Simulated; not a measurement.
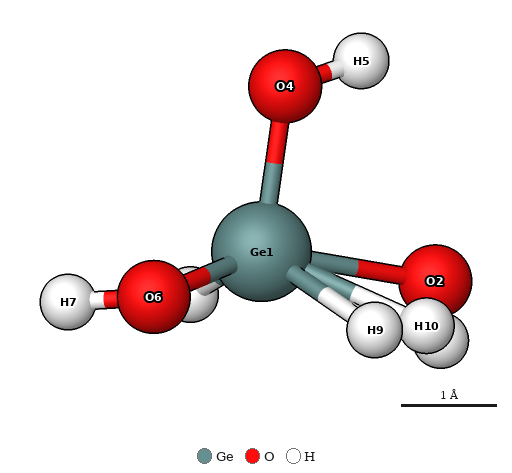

**Figure 1.** The input geometry (ball-and-stick view, seen at a tilt; atoms are numbered from 1 in the order of the input). Sticks mark near contacts. Bond lengths as drawn: Ge–H 1.55 to 1.94 Å, Ge–O 1.77 to 2.04 Å and H–O 0.97 Å.

**Molecular dynamics, with input and output: GeH6O3 (part 1 of 3)**

- system: GeH6O3
- method: RKS B3LYP/def2-SVP

It belongs to a series of runs on one base structure; here: dynamics from the highest image of the converged band. Figures and captions count atoms from 1; the log counts them from 0 in places.

**Input**
```yaml
crystal:
  periodic: [false, false, false]
  atoms:
    - { symbol: Ge, position_ang: [-0.101277, 0.206696, 0.008666] }
    - { symbol: O, position_ang: [0.617484, -0.218908, 1.86618] }
    - { symbol: H, position_ang: [0.012655, -0.63366, 2.502119] }
    - { symbol: O, position_ang: [1.380135, -0.294758, -0.815395] }
    - { symbol: H, position_ang: [1.964565, -0.743646, -0.187059] }
    - { symbol: O, position_ang: [-0.845862, 1.452871, -1.043734] }
    - { symbol: H, position_ang: [-1.542452, 1.056886, -1.587401] }
    - { symbol: H, position_ang: [-1.223384, -0.855546, 0.117835] }
    - { symbol: H, position_ang: [0.336372, 1.736293, 0.973316] }
    - { symbol: H, position_ang: [0.514164, 1.051072, 1.639474] }
basis:
  gaussian: { orbitals: def2-SVP }
hamiltonian:
  xc: b3lyp
md:
  timestep: 0.5
  n_steps: 200
  ensemble: nve
  temperature: 100.0
  initial_velocities: maxwell_boltzmann
  seed: 4748
```

Hardware: 2 threads of Arm Neoverse V1, 24 GiB of memory available, shared host.

Command:
```bash
dft run input.yaml --threads 2 --pin off --max-ram 3072MiB --backend cpu --events-out ev --progress --plain --runs-dir out
```

**What the program printed**
```
Engine: dft, aarch64-unknown-linux-gnu
Functional definition: B3LYP
  parameter a0 = 0.2
  parameter ax = 0.72
  parameter ac = 0.81
  exchange = (1 - a0 - ax)*slater_x + ax*b88_x + a0*exact_x
  correlation = (1 - ac)*vwn_rpa_c + ac*lyp_c
1083 factors; integrals over basis functions are off by at most 3.6e-4 eV
mean field evaluation 1: about -62733.0983 eV, gradient 8.5e1 eV
mean field evaluation 2: about -62695.4078 eV, gradient 1.6e2 eV
mean field evaluation 4: about -62745.3768 eV, gradient 5.8e0 eV
mean field evaluation 8: about -62745.4467 eV, gradient 2.7e-1 eV
mean field evaluation 16: about -62745.4469 eV, gradient 4.4e-5 eV
mean field -62745.44689589 eV, -2305.8526430325 hartree, gradient 4.4e-5 eV, S^2 0.000000; 0 other end points of the search recorded, 0 dependent functions left out
the calculation of the forces begins
reference -62745.44712966 eV, -2305.8526516235 hartree; 31, 31 occupied and 73, 73 virtual orbitals, 1083 factors
md step     0: t =     0.00 fs  T =   100.0 K  F+E_penalty+E_count = -62745.44689589 eV  E_kin = 0.103408 eV  conserved = -62745.34348789 eV  (27 SCF iters)
these checks for a lower state are left out or cut short: starts, cluster_reference, orbital_swaps, neighbouring_geometries, increment
1083 factors; integrals over basis functions are off by at most 3.7e-4 eV
mean field -62745.44465552 eV, -2305.8525607004 hartree, gradient 5.5e-5 eV, S^2 0.000000; 0 other end points of the search recorded, 0 dependent functions left out
the calculation of the forces begins
reference -62745.44488946 eV, -2305.8525692974 hartree; 31, 31 occupied and 73, 73 virtual orbitals, 1083 factors
md step     1: t =     0.50 fs  T =    97.9 K  F+E_penalty+E_count = -62745.44465552 eV  E_kin = 0.101241 eV  conserved = -62745.34341421 eV  (27 SCF iters)
[... from here on the SCF iterations and repeated set-up lines of each step are left out, up to the last step ...]
md step     2: t =     1.00 fs  T =    92.3 K  F+E_penalty+E_count = -62745.43874938 eV  E_kin = 0.095484 eV  conserved = -62745.34326571 eV  (27 SCF iters)
md step     3: t =     1.50 fs  T =    85.4 K  F+E_penalty+E_count = -62745.43143867 eV  E_kin = 0.088327 eV  conserved = -62745.34311185 eV  (27 SCF iters)
md step     4: t =     2.00 fs  T =    79.4 K  F+E_penalty+E_count = -62745.42510892 eV  E_kin = 0.082096 eV  conserved = -62745.34301279 eV  (27 SCF iters)
md step     5: t =     2.50 fs  T =    75.7 K  F+E_penalty+E_count = -62745.42130798 eV  E_kin = 0.078306 eV  conserved = -62745.34300184 eV  (27 SCF iters)
md step     6: t =     3.00 fs  T =    74.6 K  F+E_penalty+E_count = -62745.42021562 eV  E_kin = 0.077139 eV  conserved = -62745.34307651 eV  (27 SCF iters)
md step     7: t =     3.50 fs  T =    74.9 K  F+E_penalty+E_count = -62745.42068275 eV  E_kin = 0.077482 eV  conserved = -62745.34320026 eV  (27 SCF iters)
md step     8: t =     4.00 fs  T =    74.9 K  F+E_penalty+E_count = -62745.42080787 eV  E_kin = 0.077494 eV  conserved = -62745.34331431 eV  (27 SCF iters)
md step     9: t =     4.50 fs  T =    73.0 K  F+E_penalty+E_count = -62745.41887030 eV  E_kin = 0.075514 eV  conserved = -62745.34335588 eV  (27 SCF iters)
md step    10: t =     5.00 fs  T =    68.7 K  F+E_penalty+E_count = -62745.41430421 eV  E_kin = 0.071018 eV  conserved = -62745.34328622 eV  (27 SCF iters)
md step    11: t =     5.50 fs  T =    63.0 K  F+E_penalty+E_count = -62745.40826572 eV  E_kin = 0.065145 eV  conserved = -62745.34312100 eV  (27 SCF iters)
md step    12: t =     6.00 fs  T =    58.4 K  F+E_penalty+E_count = -62745.40335921 eV  E_kin = 0.060423 eV  conserved = -62745.34293605 eV  (27 SCF iters)
md step    13: t =     6.50 fs  T =    57.7 K  F+E_penalty+E_count = -62745.40245420 eV  E_kin = 0.059623 eV  conserved = -62745.34283106 eV  (27 SCF iters)
md step    14: t =     7.00 fs  T =    62.2 K  F+E_penalty+E_count = -62745.40716923 eV  E_kin = 0.064306 eV  conserved = -62745.34286368 eV  (27 SCF iters)
md step    15: t =     7.50 fs  T =    71.6 K  F+E_penalty+E_count = -62745.41702092 eV  E_kin = 0.074018 eV  conserved = -62745.34300294 eV  (27 SCF iters)
md step    16: t =     8.00 fs  T =    83.9 K  F+E_penalty+E_count = -62745.42989001 eV  E_kin = 0.086738 eV  conserved = -62745.34315249 eV  (27 SCF iters)
md step    17: t =     8.50 fs  T =    97.0 K  F+E_penalty+E_count = -62745.44348015 eV  E_kin = 0.100262 eV  conserved = -62745.34321841 eV  (27 SCF iters)
md step    18: t =     9.00 fs  T =   109.9 K  F+E_penalty+E_count = -62745.45677233 eV  E_kin = 0.113608 eV  conserved = -62745.34316396 eV  (27 SCF iters)
md step    19: t =     9.50 fs  T =   123.4 K  F+E_penalty+E_count = -62745.47063449 eV  E_kin = 0.127614 eV  conserved = -62745.34302047 eV  (26 SCF iters)
md step    20: t =    10.00 fs  T =   139.8 K  F+E_penalty+E_count = -62745.48739297 eV  E_kin = 0.144528 eV  conserved = -62745.34286449 eV  (28 SCF iters)
md step    21: t =    10.50 fs  T =   161.4 K  F+E_penalty+E_count = -62745.50969232 eV  E_kin = 0.166905 eV  conserved = -62745.34278752 eV  (26 SCF iters)
md step    22: t =    11.00 fs  T =   189.8 K  F+E_penalty+E_count = -62745.53912059 eV  E_kin = 0.196250 eV  conserved = -62745.34287061 eV  (26 SCF iters)
md step    23: t =    11.50 fs  T =   224.2 K  F+E_penalty+E_count = -62745.57502587 eV  E_kin = 0.231866 eV  conserved = -62745.34315987 eV  (27 SCF iters)
md step    24: t =    12.00 fs  T =   261.4 K  F+E_penalty+E_count = -62745.61393316 eV  E_kin = 0.270304 eV  conserved = -62745.34362918 eV  (26 SCF iters)
md step    25: t =    12.50 fs  T =   295.9 K  F+E_penalty+E_count = -62745.65010773 eV  E_kin = 0.305978 eV  conserved = -62745.34413019 eV  (26 SCF iters)
md step    26: t =    13.00 fs  T =   322.6 K  F+E_penalty+E_count = -62745.67792437 eV  E_kin = 0.333554 eV  conserved = -62745.34437040 eV  (26 SCF iters)
md step    27: t =    13.50 fs  T =   340.5 K  F+E_penalty+E_count = -62745.69614503 eV  E_kin = 0.352116 eV  conserved = -62745.34402926 eV  (26 SCF iters)
md step    28: t =    14.00 fs  T =   356.8 K  F+E_penalty+E_count = -62745.71209916 eV  E_kin = 0.368993 eV  conserved = -62745.34310581 eV  (26 SCF iters)
md step    29: t =    14.50 fs  T =   385.5 K  F+E_penalty+E_count = -62745.74085982 eV  E_kin = 0.398640 eV  conserved = -62745.34221964 eV  (26 SCF iters)
md step    30: t =    15.00 fs  T =   438.6 K  F+E_penalty+E_count = -62745.79580206 eV  E_kin = 0.453534 eV  conserved = -62745.34226848 eV  (26 SCF iters)
md step    31: t =    15.50 fs  T =   515.0 K  F+E_penalty+E_count = -62745.87599833 eV  E_kin = 0.532509 eV  conserved = -62745.34348963 eV  (26 SCF iters)
md step    32: t =    16.00 fs  T =   597.7 K  F+E_penalty+E_count = -62745.96321721 eV  E_kin = 0.618093 eV  conserved = -62745.34512389 eV  (26 SCF iters)
md step    33: t =    16.50 fs  T =   664.0 K  F+E_penalty+E_count = -62746.03285367 eV  E_kin = 0.686664 eV  conserved = -62745.34618939 eV  (26 SCF iters)
md step    34: t =    17.00 fs  T =   698.3 K  F+E_penalty+E_count = -62746.06834118 eV  E_kin = 0.722064 eV  conserved = -62745.34627715 eV  (26 SCF iters)
md step    35: t =    17.50 fs  T =   698.4 K  F+E_penalty+E_count = -62746.06776780 eV  E_kin = 0.722194 eV  conserved = -62745.34557407 eV  (26 SCF iters)
md step    36: t =    18.00 fs  T =   674.1 K  F+E_penalty+E_count = -62746.04160092 eV  E_kin = 0.697102 eV  conserved = -62745.34449896 eV  (26 SCF iters)
md step    37: t =    18.50 fs  T =   641.2 K  F+E_penalty+E_count = -62746.00651140 eV  E_kin = 0.663087 eV  conserved = -62745.34342470 eV  (26 SCF iters)
md step    38: t =    19.00 fs  T =   615.9 K  F+E_penalty+E_count = -62745.97949166 eV  E_kin = 0.636890 eV  conserved = -62745.34260136 eV  (26 SCF iters)
md step    39: t =    19.50 fs  T =   610.7 K  F+E_penalty+E_count = -62745.97371473 eV  E_kin = 0.631539 eV  conserved = -62745.34217565 eV  (26 SCF iters)
md step    40: t =    20.00 fs  T =   632.3 K  F+E_penalty+E_count = -62745.99602619 eV  E_kin = 0.653801 eV  conserved = -62745.34222525 eV  (26 SCF iters)
md step    41: t =    20.50 fs  T =   679.7 K  F+E_penalty+E_count = -62746.04565332 eV  E_kin = 0.702887 eV  conserved = -62745.34276591 eV  (26 SCF iters)
md step    42: t =    21.00 fs  T =   745.0 K  F+E_penalty+E_count = -62746.11406203 eV  E_kin = 0.770342 eV  conserved = -62745.34372012 eV  (26 SCF iters)
md step    43: t =    21.50 fs  T =   813.9 K  F+E_penalty+E_count = -62746.18644544 eV  E_kin = 0.841596 eV  conserved = -62745.34484945 eV  (26 SCF iters)
md step    44: t =    22.00 fs  T =   870.4 K  F+E_penalty+E_count = -62746.24579383 eV  E_kin = 0.900101 eV  conserved = -62745.34569319 eV  (26 SCF iters)
md step    45: t =    22.50 fs  T =   903.8 K  F+E_penalty+E_count = -62746.28020571 eV  E_kin = 0.934556 eV  conserved = -62745.34564991 eV  (26 SCF iters)
md step    46: t =    23.00 fs  T =   916.1 K  F+E_penalty+E_count = -62746.29171826 eV  E_kin = 0.947313 eV  conserved = -62745.34440564 eV  (26 SCF iters)
md step    47: t =    23.50 fs  T =   925.9 K  F+E_penalty+E_count = -62746.30000469 eV  E_kin = 0.957417 eV  conserved = -62745.34258738 eV  (27 SCF iters)
md step    48: t =    24.00 fs  T =   957.8 K  F+E_penalty+E_count = -62746.33215945 eV  E_kin = 0.990456 eV  conserved = -62745.34170302 eV  (27 SCF iters)
md step    49: t =    24.50 fs  T =  1023.3 K  F+E_penalty+E_count = -62746.40085465 eV  E_kin = 1.058161 eV  conserved = -62745.34269333 eV  (26 SCF iters)
md step    50: t =    25.00 fs  T =  1108.7 K  F+E_penalty+E_count = -62746.49127522 eV  E_kin = 1.146519 eV  conserved = -62745.34475660 eV  (26 SCF iters)
md step    51: t =    25.50 fs  T =  1185.7 K  F+E_penalty+E_count = -62746.57240359 eV  E_kin = 1.226105 eV  conserved = -62745.34629865 eV  (26 SCF iters)
md step    52: t =    26.00 fs  T =  1231.5 K  F+E_penalty+E_count = -62746.62000752 eV  E_kin = 1.273483 eV  conserved = -62745.34652498 eV  (26 SCF iters)
md step    53: t =    26.50 fs  T =  1241.2 K  F+E_penalty+E_count = -62746.62917541 eV  E_kin = 1.283480 eV  conserved = -62745.34569503 eV  (26 SCF iters)
md step    54: t =    27.00 fs  T =  1225.3 K  F+E_penalty+E_count = -62746.61151941 eV  E_kin = 1.267069 eV  conserved = -62745.34445012 eV  (26 SCF iters)
md step    55: t =    27.50 fs  T =  1201.6 K  F+E_penalty+E_count = -62746.58582919 eV  E_kin = 1.242522 eV  conserved = -62745.34330734 eV  (26 SCF iters)
md step    56: t =    28.00 fs  T =  1186.9 K  F+E_penalty+E_count = -62746.56991048 eV  E_kin = 1.227367 eV  conserved = -62745.34254346 eV  (26 SCF iters)
md step    57: t =    28.50 fs  T =  1192.9 K  F+E_penalty+E_count = -62746.57586574 eV  E_kin = 1.233598 eV  conserved = -62745.34226725 eV  (26 SCF iters)
md step    58: t =    29.00 fs  T =  1223.8 K  F+E_penalty+E_count = -62746.60806230 eV  E_kin = 1.265558 eV  conserved = -62745.34250403 eV  (26 SCF iters)
md step    59: t =    29.50 fs  T =  1275.9 K  F+E_penalty+E_count = -62746.66262694 eV  E_kin = 1.319397 eV  conserved = -62745.34323000 eV  (26 SCF iters)
md step    60: t =    30.00 fs  T =  1338.1 K  F+E_penalty+E_count = -62746.72798916 eV  E_kin = 1.383654 eV  conserved = -62745.34433560 eV  (26 SCF iters)
md step    61: t =    30.50 fs  T =  1394.0 K  F+E_penalty+E_count = -62746.78700262 eV  E_kin = 1.441476 eV  conserved = -62745.34552704 eV  (26 SCF iters)
md step    62: t =    31.00 fs  T =  1427.2 K  F+E_penalty+E_count = -62746.82202802 eV  E_kin = 1.475797 eV  conserved = -62745.34623098 eV  (26 SCF iters)
md step    63: t =    31.50 fs  T =  1429.5 K  F+E_penalty+E_count = -62746.82396816 eV  E_kin = 1.478229 eV  conserved = -62745.34573896 eV  (26 SCF iters)
md step    64: t =    32.00 fs  T =  1410.3 K  F+E_penalty+E_count = -62746.80231043 eV  E_kin = 1.458411 eV  conserved = -62745.34389939 eV  (26 SCF iters)
md step    65: t =    32.50 fs  T =  1396.3 K  F+E_penalty+E_count = -62746.78584585 eV  E_kin = 1.443927 eV  conserved = -62745.34191906 eV  (26 SCF iters)
md step    66: t =    33.00 fs  T =  1414.1 K  F+E_penalty+E_count = -62746.80400680 eV  E_kin = 1.462310 eV  conserved = -62745.34169693 eV  (26 SCF iters)
md step    67: t =    33.50 fs  T =  1466.5 K  F+E_penalty+E_count = -62746.86001882 eV  E_kin = 1.516446 eV  conserved = -62745.34357273 eV  (26 SCF iters)
md step    68: t =    34.00 fs  T =  1528.5 K  F+E_penalty+E_count = -62746.92637564 eV  E_kin = 1.580583 eV  conserved = -62745.34579300 eV  (25 SCF iters)
md step    69: t =    34.50 fs  T =  1569.3 K  F+E_penalty+E_count = -62746.96943996 eV  E_kin = 1.622764 eV  conserved = -62745.34667588 eV  (25 SCF iters)
md step    70: t =    35.00 fs  T =  1574.6 K  F+E_penalty+E_count = -62746.97432003 eV  E_kin = 1.628265 eV  conserved = -62745.34605473 eV  (25 SCF iters)
md step    71: t =    35.50 fs  T =  1551.3 K  F+E_penalty+E_count = -62746.94886437 eV  E_kin = 1.604157 eV  conserved = -62745.34470773 eV  (25 SCF iters)
md step    72: t =    36.00 fs  T =  1517.8 K  F+E_penalty+E_count = -62746.91296863 eV  E_kin = 1.569566 eV  conserved = -62745.34340305 eV  (25 SCF iters)
md step    73: t =    36.50 fs  T =  1493.4 K  F+E_penalty+E_count = -62746.88681132 eV  E_kin = 1.544263 eV  conserved = -62745.34254796 eV  (25 SCF iters)
md step    74: t =    37.00 fs  T =  1491.0 K  F+E_penalty+E_count = -62746.88404005 eV  E_kin = 1.541781 eV  conserved = -62745.34225896 eV  (25 SCF iters)
md step    75: t =    37.50 fs  T =  1515.3 K  F+E_penalty+E_count = -62746.90945187 eV  E_kin = 1.566937 eV  conserved = -62745.34251526 eV  (25 SCF iters)
md step    76: t =    38.00 fs  T =  1562.6 K  F+E_penalty+E_count = -62746.95907176 eV  E_kin = 1.615829 eV  conserved = -62745.34324310 eV  (25 SCF iters)
md step    77: t =    38.50 fs  T =  1621.7 K  F+E_penalty+E_count = -62747.02133371 eV  E_kin = 1.677013 eV  conserved = -62745.34432103 eV  (26 SCF iters)
md step    78: t =    39.00 fs  T =  1676.6 K  F+E_penalty+E_count = -62747.07922677 eV  E_kin = 1.733699 eV  conserved = -62745.34552729 eV  (26 SCF iters)
md step    79: t =    39.50 fs  T =  1709.4 K  F+E_penalty+E_count = -62747.11412210 eV  E_kin = 1.767650 eV  conserved = -62745.34647258 eV  (25 SCF iters)
md step    80: t =    40.00 fs  T =  1707.3 K  F+E_penalty+E_count = -62747.11214254 eV  E_kin = 1.765533 eV  conserved = -62745.34660937 eV  (25 SCF iters)
md step    81: t =    40.50 fs  T =  1670.0 K  F+E_penalty+E_count = -62747.07243656 eV  E_kin = 1.726903 eV  conserved = -62745.34553384 eV  (25 SCF iters)
md step    82: t =    41.00 fs  T =  1613.9 K  F+E_penalty+E_count = -62747.01250855 eV  E_kin = 1.668928 eV  conserved = -62745.34358043 eV  (25 SCF iters)
md step    83: t =    41.50 fs  T =  1566.8 K  F+E_penalty+E_count = -62746.96225156 eV  E_kin = 1.620222 eV  conserved = -62745.34202919 eV  (26 SCF iters)
md step    84: t =    42.00 fs  T =  1550.0 K  F+E_penalty+E_count = -62746.94491999 eV  E_kin = 1.602856 eV  conserved = -62745.34206397 eV  (25 SCF iters)
md step    85: t =    42.50 fs  T =  1563.5 K  F+E_penalty+E_count = -62746.96025715 eV  E_kin = 1.616829 eV  conserved = -62745.34342792 eV  (26 SCF iters)
md step    86: t =    43.00 fs  T =  1589.0 K  F+E_penalty+E_count = -62746.98793214 eV  E_kin = 1.643140 eV  conserved = -62745.34479170 eV  (26 SCF iters)
md step    87: t =    43.50 fs  T =  1606.5 K  F+E_penalty+E_count = -62747.00649467 eV  E_kin = 1.661258 eV  conserved = -62745.34523678 eV  (26 SCF iters)
md step    88: t =    44.00 fs  T =  1607.9 K  F+E_penalty+E_count = -62747.00749985 eV  E_kin = 1.662691 eV  conserved = -62745.34480856 eV  (27 SCF iters)
```

The B3LYP/def2-SVP dynamics run behind this (10 atoms in its input) needed 8 min (wall time) on 2 threads of Arm Neoverse V1. The machine was shared with other jobs. The program was a development build.
